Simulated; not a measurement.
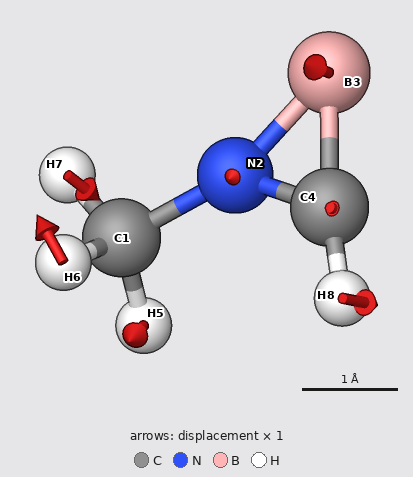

This is a relaxation of C2H4BN. The starting structure is drawn; red arrows show the displacements, at their true length. The two geometries are superimposed by the best rigid fit.

A ball-and-stick model, seen at a tilt.

Theory: RKS PBE0-D4/def2-TZVP. Set-up: force threshold 0.005 eV/Å; at most 200 steps.

What happened in the run?

Answer. The atom that moves furthest after the best rigid fit is H8 (0.65 Å). By element the largest moves are H 0.65 Å, B 0.56 Å, N 0.17 Å, C 0.16 Å. Near-neighbour distances that change, for instance: N2–B3 1.467 → 1.524 Å, B3–C4 1.543 → 1.597 Å, C1–N2 1.426 → 1.434 Å, N2–C4 1.274 → 1.268 Å. Bond angles that change, for instance: C1–N2–B3 157.8° → 152.2°, C1–N2–C4 134.2° → 138.7°, B3–C4–H8 172.2° → 168.3°. Among other motions, torsion angles change about C1–N2 by about 60°. The energy falls by 11.2 kJ/mol in 18 accepted moves (20 points after the start). Largest force component: 1.9 eV/Å at the start, 0.001 eV/Å at the end. The line search rejected the trial steps at points 9, 19 of the run, counted from 0.

The PBE0-D4/def2-TZVP relaxation behind this (8 atoms in its input) took 1.9 min of wall time on 2 threads of Intel Xeon at 2.5 GHz. The command was `dft run in.yaml --threads 2 --pin off --events-out ev --progress --plain --max-ram 4352MiB`. The host was shared, and the program was a development build.
